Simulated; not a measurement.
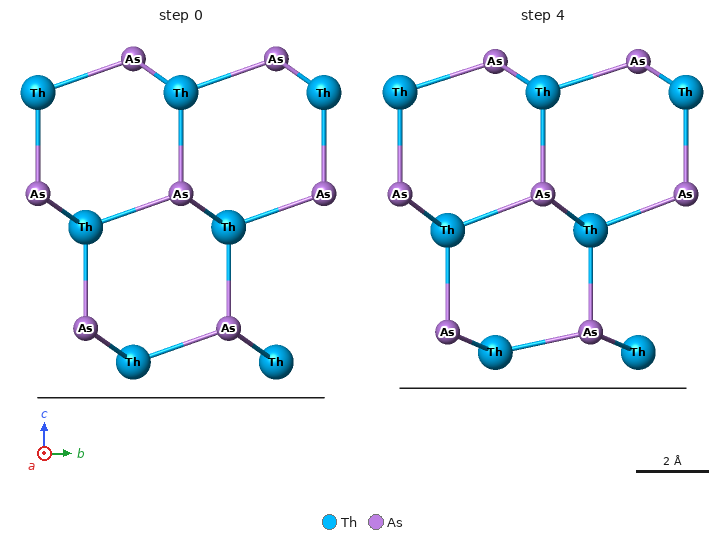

The structure of a slab of composition ThAs (cut from the F-43m phase) before (left) and after (right) a relaxation, at one scale.

The picture is a ball-and-stick view of the 2 × 2 repeat of the cell, outlined in the plane, without the vacuum, seen along the a axis.

The slab is the (1 1 1) face of ThAs.

The calculation used an electronic-structure code, DFT PBEsol, scalar-relativistic, plane waves, PAW. Set-up: plane-wave cutoff 420 eV; k-point mesh 9 × 9 × 1; occupations gaussian; smearing width 0.1 eV; no spin polarisation; dipole correction; atoms relaxed in a fixed cell; force threshold 0.02 eV/Å; at most 60 steps.

**Describe what moved and what it gained.**

The energy falls by 0.129 eV per cell of the calculation in 4 geometry steps. The largest force component goes from 0.63 to 0.0031 eV/Å. The largest move relative to the structure's centre is that of a Th atom, 0.27 Å along the normal (+c). By element the largest moves are Th 0.27 Å, As 0.10 Å. The lattice vectors keep their values. Near-neighbour distances that change, for instance: As–Th 2.837 → 2.736 Å, As–Th 2.837 → 2.812 Å, As–Th 2.837 → 2.862 Å. Bond angles that change, for instance: Th–As–Th 109.5° → 102.1°, Th–As–Th 109.5° → 115.7°, As–Th–As 109.5° → 115.7°. Cost: 89 s on 2 threads of Intel(R) Xeon(R) Platinum 8259CL CPU @ 2.50GHz (Skylake/Cascade Lake) (shared host), peak memory 0.82 GiB.
